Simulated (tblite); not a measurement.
**C₅H₉NO₂Si₂: geometry relaxation (part 1 of 2)**

System: C₅H₉NO₂Si₂.
Method: GFN2-xTB geometry optimisation, gas phase (tblite 0.8.0).

It belongs to a series of runs on one base structure; here: H on Si replaced by CH2CN.

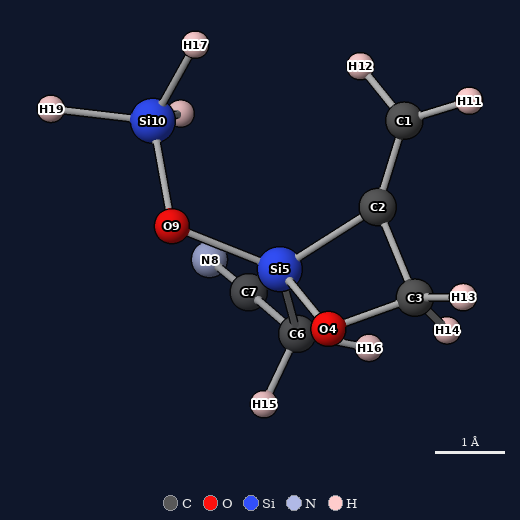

**Figure 1.** The input geometry (ball-and-stick view, seen at a tilt; atoms are numbered from 1 in the order of the input). Bond lengths as drawn: C–C 1.32 to 1.46 Å, C–H 1.08 to 1.14 Å, C–N 1.16 Å, C–O 1.36 Å, C–Si 1.81 to 1.86 Å, H–Si 1.47 to 1.49 Å and O–Si 1.69 to 1.71 Å.

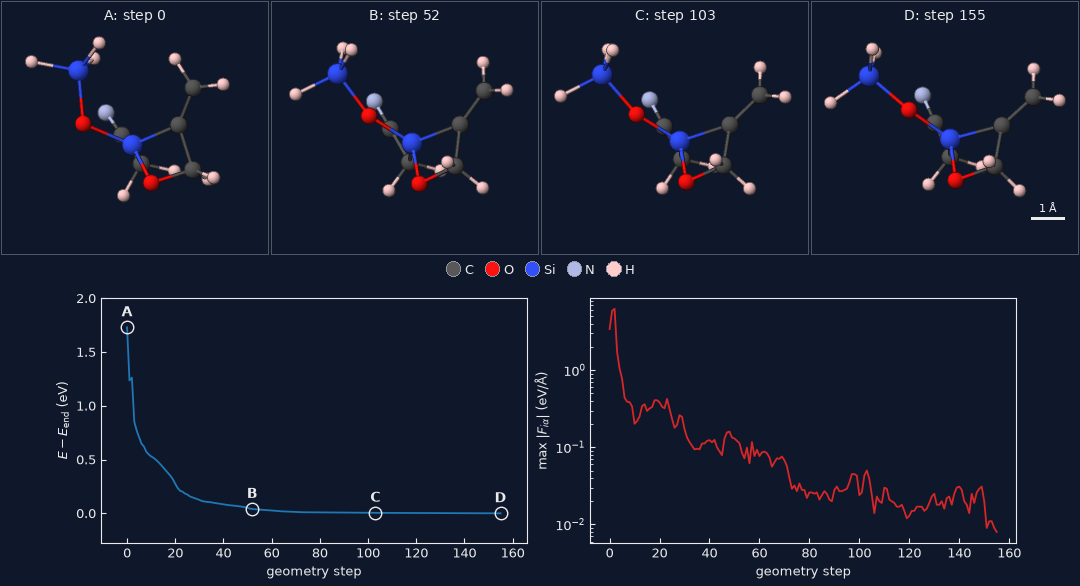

**Figure 2.** Frames of the relaxation (ball-and-stick view, seen at a tilt) above the curves, on which the letters mark them (steps are counted from 0).

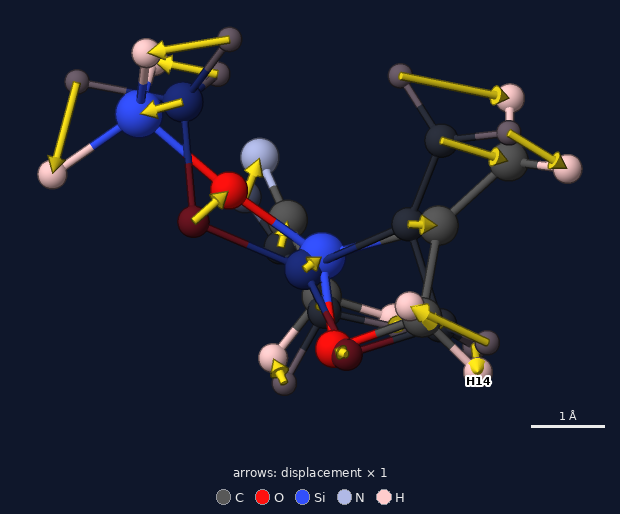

**Figure 3.** Start (faint) and end (solid) with the displacements as yellow arrows, at true length (ball-and-stick view, seen at a tilt). The two geometries are laid on each other by the best rigid fit. Over 155 geometry steps the energy falls by 1.730 eV. Largest force component: 3.4 eV/Å at the start, 0.008 eV/Å at the end. The largest move after the best rigid fit is that of H12, 1.81 Å. By element the largest moves are H 1.81 Å, C 1.09 Å, O 0.68 Å, Si 0.63 Å, N 0.59 Å. Among the contacts that change: Si5–O9 1.709 → 1.603 Å, C2–Si5 1.814 → 1.887 Å, C3–O4 1.361 → 1.432 Å, O9–Si10 1.695 → 1.637 Å. Among the angles that change: Si5–O9–Si10 114.4° → 163.6°, O9–Si10–H17 113.8° → 104.1°, C2–C3–O4 90.3° → 99.4°. (Atoms are counted from 1 in the order of the input.)

The input and output of the run follow.

### The input
```
{"job": {"kind": "relax", "xc": "GFN2-xTB", "basis": "xTB"}, "charge": 0, "multiplicity": 1}
C     -1.903000    -1.481800    -0.225500
C     -1.478300    -0.288400     0.151400
C     -2.109800     0.987400     0.493400
O     -1.177500     1.197700     1.462200
Si     0.095700     0.527800     0.536300
C      0.722500     1.797600    -0.662600
C      1.909200     1.347600    -1.388000
N      2.862900     0.995500    -1.956700
O      1.271400    -0.352500     1.410000
Si     1.848400    -1.731800     0.612300
H     -2.956300    -1.728300    -0.382000
H     -1.178300    -2.261300    -0.395200
H     -3.178300     0.892600     0.878700
H     -2.025700     1.698300    -0.369500
H      1.068000     2.690000    -0.045600
H     -0.052300     2.182000    -1.309800
H      0.917200    -2.871900     0.647600
H      2.248800    -1.485900    -0.785100
H      3.105400    -2.105500     1.320500
```

The first line tells a small driver script what to run in tblite; the rest is the geometry in Å.

Run as:
```bash
OMP_NUM_THREADS=1 python <driver script> task.json out
```

### The program's output
```
step      E/eV     max force
  0    -810.78685    4.322
  1    -811.28105    7.165
  2    -811.25527    7.613
  3    -811.66522    2.046
  4    -811.74747    1.263
  5    -811.81019    1.008
  6    -811.86895    0.456
  7    -811.89487    0.433
  8    -811.94489    0.435
  9    -811.96924    0.363
 10    -811.98741    0.232
 11    -812.00078    0.280
 12    -812.01877    0.366
 13    -812.04012    0.419
 14    -812.06432    0.400
 15    -812.09024    0.329
 16    -812.11760    0.381
 17    -812.14274    0.385
 18    -812.16750    0.497
 19    -812.19953    0.534
 20    -812.24198    0.444
 21    -812.28096    0.444
 22    -812.30659    0.436
 23    -812.31519    0.461
 24    -812.33271    0.324
 25    -812.34157    0.236
 26    -812.35839    0.209
 27    -812.36737    0.224
 28    -812.37571    0.293
 29    -812.38297    0.283
 30    -812.39244    0.203
 31    -812.40126    0.198
 32    -812.40661    0.143
 33    -812.40915    0.117
 34    -812.41158    0.129
 35    -812.41440    0.121
 36    -812.41899    0.134
 37    -812.42208    0.163
 38    -812.42571    0.171
 39    -812.42934    0.150
 40    -812.43353    0.183
 41    -812.43721    0.153
 42    -812.44002    0.138
 43    -812.44216    0.141
 44    -812.44427    0.133
 45    -812.44686    0.114
 46    -812.44974    0.144
 47    -812.45265    0.160
 48    -812.45564    0.163
 49    -812.45970    0.170
 50    -812.46527    0.155
 51    -812.47310    0.155
 52    -812.47631    0.155
 53    -812.47876    0.108
 54    -812.48031    0.100
 55    -812.48209    0.128
 56    -812.48398    0.086
 57    -812.48591    0.171
 58    -812.48746    0.103
 59    -812.48876    0.100
 60    -812.49014    0.080
 61    -812.49203    0.104
 62    -812.49418    0.104
 63    -812.49631    0.093
 64    -812.49778    0.100
 65    -812.49881    0.067
 66    -812.49986    0.078
 67    -812.50116    0.077
 68    -812.50259    0.074
 69    -812.50370    0.086
 70    -812.50460    0.075
 71    -812.50544    0.061
 72    -812.50614    0.046
 73    -812.50656    0.038
 74    -812.50682    0.038
 75    -812.50705    0.042
 76    -812.50729    0.044
 77    -812.50755    0.033
 78    -812.50776    0.032
 79    -812.50792    0.025
 80    -812.50804    0.028
 81    -812.50812    0.029
 82    -812.50821    0.026
 83    -812.50830    0.027
 84    -812.50840    0.022
 85    -812.50851    0.030
 86    -812.50866    0.034
 87    -812.50883    0.034
 88    -812.50901    0.028
 89    -812.50914    0.024
 90    -812.50925    0.028
 91    -812.50936    0.033
 92    -812.50950    0.036
 93    -812.50966    0.034
 94    -812.50983    0.029
 95    -812.51002    0.029
 96    -812.51027    0.040
 97    -812.51059    0.054
 98    -812.51091    0.049
 99    -812.51117    0.051
100    -812.51136    0.029
101    -812.51152    0.031
102    -812.51171    0.047
103    -812.51194    0.054
104    -812.51216    0.043
105    -812.51234    0.028
106    -812.51244    0.016
107    -812.51249    0.029
108    -812.51253    0.023
109    -812.51261    0.021
110    -812.51276    0.031
111    -812.51288    0.030
112    -812.51297    0.025
113    -812.51305    0.021
114    -812.51312    0.019
115    -812.51322    0.019
116    -812.51331    0.017
117    -812.51338    0.019
118    -812.51343    0.017
119    -812.51349    0.017
120    -812.51355    0.018
121    -812.51361    0.019
122    -812.51366    0.017
123    -812.51372    0.018
124    -812.51379    0.019
125    -812.51385    0.018
126    -812.51390    0.016
127    -812.51394    0.016
128    -812.51400    0.019
129    -812.51411    0.028
130    -812.51423    0.030
131    -812.51434    0.022
132    -812.51441    0.019
133    -812.51448    0.021
134    -812.51457    0.020
135    -812.51467    0.028
136    -812.51475    0.024
137    -812.51483    0.020
138    -812.51493    0.026
139    -812.51510    0.033
140    -812.51534    0.036
141    -812.51560    0.031
142    -812.51578    0.025
143    -812.51587    0.019
144    -812.51591    0.018
145    -812.51596    0.027
146    -812.51602    0.020
147    -812.51618    0.038
148    -812.51627    0.029
149    -812.51640    0.033
150    -812.51646    0.023
151    -812.51649    0.012
152    -812.51652    0.014
153    -812.51655    0.012
154    -812.51657    0.011
155    -812.51659    0.008
```

### Trajectory as extended XYZ (Å, eV, eV/Å), 12 of the 156 frames kept, from step=0 to step=155
```
19
Properties=species:S:1:pos:R:3:forces:R:3 step=0 energy=-810.78685
C    -1.9030   -1.4818   -0.2255   -0.4660  -0.0400  -0.1110
C    -1.4783   -0.2884    0.1514   -0.9170  -2.4810  -3.4180
C    -2.1098    0.9874    0.4934   -2.5990  -0.7600  -0.7130
O    -1.1775    1.1977    1.4622    2.1130   2.6960   2.1460
Si    0.0957    0.5278    0.5363    1.2970  -1.4830   3.1600
C     0.7225    1.7976   -0.6626    2.1080   1.2800   0.0490
C     1.9092    1.3476   -1.3880    1.2010  -0.3630  -1.0100
N     2.8629    0.9955   -1.9567   -2.2610   0.8260   1.3420
O     1.2714   -0.3525    1.4100   -1.0800   0.1430  -2.1490
Si    1.8484   -1.7318    0.6123    0.8570  -0.0150   0.5560
H    -2.9563   -1.7283   -0.3820    0.4190   0.0930   0.2380
H    -1.1783   -2.2613   -0.3952   -0.1860  -0.1010   0.0430
H    -3.1783    0.8926    0.8787    1.2710   0.4710  -0.3040
H    -2.0257    1.6983   -0.3695   -0.5770  -0.2110   0.7530
H     1.0680    2.6900   -0.0456   -0.2480  -0.7850  -0.5770
H    -0.0523    2.1820   -1.3098   -0.0340  -0.1190  -0.3920
H     0.9172   -2.8719    0.6476   -0.0080   0.3490   0.1120
H     2.2488   -1.4859   -0.7851   -0.3120   0.1500   0.2640
H     3.1054   -2.1055    1.3205   -0.5800   0.3510   0.0100
19
Properties=species:S:1:pos:R:3:forces:R:3 step=14 energy=-812.06432
C    -1.9571   -1.5005   -0.3047   -0.0540   0.1190  -0.1770
C    -1.4996   -0.2844   -0.0689    0.2080  -0.0070   0.1080
C    -2.1510    0.9538    0.5015    0.0050  -0.2370  -0.0220
O    -1.0662    1.3447    1.3681   -0.2020   0.0760  -0.0420
Si    0.1029    0.4863    0.5516    0.0340   0.2400  -0.2090
C     0.8471    1.8366   -0.6089   -0.0010  -0.1300   0.0160
C     1.9716    1.3760   -1.3618   -0.2140   0.1480  -0.0990
N     2.8369    0.9801   -1.9996   -0.0110   0.0360   0.1360
O     1.2351   -0.4341    1.2315   -0.1970   0.1580  -0.0660
Si    1.9464   -1.7853    0.6061   -0.0310  -0.0010   0.1070
H    -3.0134   -1.7196   -0.3433   -0.0220  -0.0360   0.0360
H    -1.2798   -2.3157   -0.5277   -0.1510   0.1740  -0.0230
H    -3.0611    0.8047    1.0833    0.0800   0.0220  -0.0040
H    -2.3120    1.7209   -0.2757   -0.0170  -0.1700   0.3620
H     1.1108    2.7321   -0.0269    0.0090  -0.2860  -0.1560
H     0.0255    2.1029   -1.2887    0.3370   0.0930  -0.0170
H     0.9454   -2.8393    0.7403    0.0380  -0.1140  -0.0060
H     2.2386   -1.4996   -0.7902    0.0840  -0.1010   0.0110
H     3.0702   -1.9504    1.5064    0.1050   0.0170   0.0440
19
Properties=species:S:1:pos:R:3:forces:R:3 step=28 energy=-812.37571
C    -2.1324   -1.4058   -0.5046   -0.1310   0.0230  -0.2610
C    -1.6236   -0.2454   -0.1439   -0.0600  -0.0530   0.0320
C    -2.2564    0.8070    0.7219    0.0990   0.0120   0.0830
O    -1.0585    1.4255    1.2096    0.0240   0.0480   0.0500
Si    0.0199    0.5780    0.2679   -0.0280  -0.1020  -0.0350
C     0.9759    1.8715   -0.7609    0.0240   0.0910   0.0050
C     2.1060    1.3551   -1.4541    0.0130  -0.0290  -0.0980
N     3.0148    0.9695   -2.0321    0.0380  -0.1060   0.0230
O     1.0559   -0.4364    0.9766    0.0630  -0.0280  -0.0390
Si    1.9922   -1.7748    0.7686   -0.0280   0.0280  -0.0830
H    -3.1773   -1.6155   -0.3387   -0.0580  -0.0940   0.0380
H    -1.5769   -2.1542   -1.0422    0.0930   0.0420   0.0070
H    -2.8335    0.4173    1.5615   -0.0130   0.0070  -0.0130
H    -2.8549    1.5380    0.1701    0.0810  -0.0150   0.0620
H     1.3398    2.6256   -0.0619    0.0140   0.0550   0.1080
H     0.3372    2.3882   -1.4781   -0.0930  -0.0780  -0.0170
H     1.1585   -2.9656    0.9676   -0.0200   0.1250   0.0930
H     2.4716   -1.7676   -0.6107    0.0320   0.0570   0.0370
H     3.0319   -1.6011    1.7759   -0.0520   0.0170   0.0080
19
Properties=species:S:1:pos:R:3:forces:R:3 step=42 energy=-812.44002
C    -2.2269   -1.3388   -0.6636   -0.0270   0.0840  -0.0410
C    -1.6987   -0.2409   -0.1586    0.0240   0.0370  -0.0310
C    -2.2308    0.7367    0.8535   -0.0410  -0.0400   0.0340
O    -1.0105    1.3941    1.2055   -0.0120  -0.0290  -0.0320
Si   -0.0269    0.5801    0.1435    0.0650  -0.0130   0.0460
C     0.9876    1.8701   -0.8285   -0.0180   0.0240  -0.0160
C     2.1101    1.2934   -1.4908   -0.0260  -0.0100   0.1250
N     3.0185    0.8166   -1.9977   -0.0210  -0.0220  -0.0400
O     1.0404   -0.4159    0.8159    0.0410  -0.0210   0.0350
Si    2.0275   -1.7189    0.8181    0.0470  -0.0390   0.0410
H    -3.2392   -1.6414   -0.4373    0.0050   0.0280  -0.0330
H    -1.6766   -1.9656   -1.3460   -0.0090   0.0100   0.0400
H    -2.6692    0.2804    1.7411   -0.0160  -0.0380   0.0130
H    -2.9258    1.4711    0.4398    0.0000  -0.0280  -0.0070
H     1.3443    2.5650   -0.0634    0.0640   0.0520  -0.1110
H     0.3951    2.4285   -1.5503   -0.0630   0.0130  -0.0210
H     1.1720   -2.8613    1.1358   -0.0050  -0.0300   0.0030
H     2.6221   -1.8298   -0.5077   -0.0020   0.0090   0.0050
H     2.9771   -1.4142    1.8832   -0.0040   0.0130  -0.0100
```

The GFN2-xTB geometry optimisation behind this (19 atoms in its input) took 1.6 s on one thread of Arm Neoverse V1, with a peak memory of 0.18 GiB. The host was shared, so the time is rough.
